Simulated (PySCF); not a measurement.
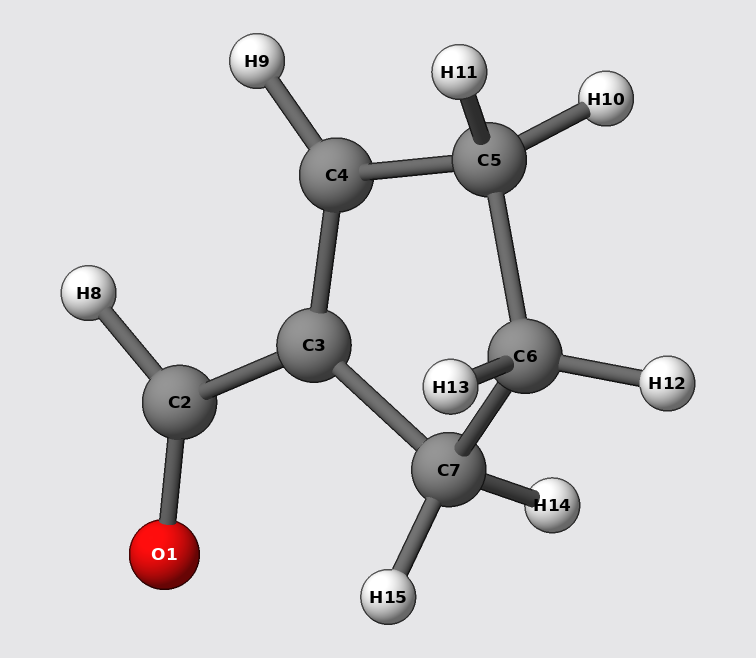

The questions are on isotropic NMR shieldings of the H atoms. The computed structure is the end point of a PBE0-D3(BJ)/def2-SVP optimisation. No frequency run is at hand to confirm it as a minimum. Level of theory: GIAO PBE0/pcSseg-1 NMR shielding, non-relativistic, IEF-PCM acetone (PySCF 2.14.0).

Question: Which H atom is the most shielded (lowest chemical shift)?

Answer: H13 (29.41 ppm).

Question: Which H atom is the least shielded (highest chemical shift)?

Answer: H8 (21.44 ppm).

Question: How wide is the range of H shifts?

Answer: 7.97 ppm.

Give the isotropic NMR shieldings of the H atoms atom by atom.

```csv
atom,σ (ppm)
H8,21.44
H9,23.96
H10,28.49
H11,28.51
H12,29.20
H13,29.41
H14,28.90
H15,28.78
```

The PBE0/pcSseg-1 NMR shielding run behind this (15 atoms in its input) took 14 s of wall time on one thread of AMD EPYC 9R14, with a peak memory of 0.85 GiB. The host was shared, so the time is rough.
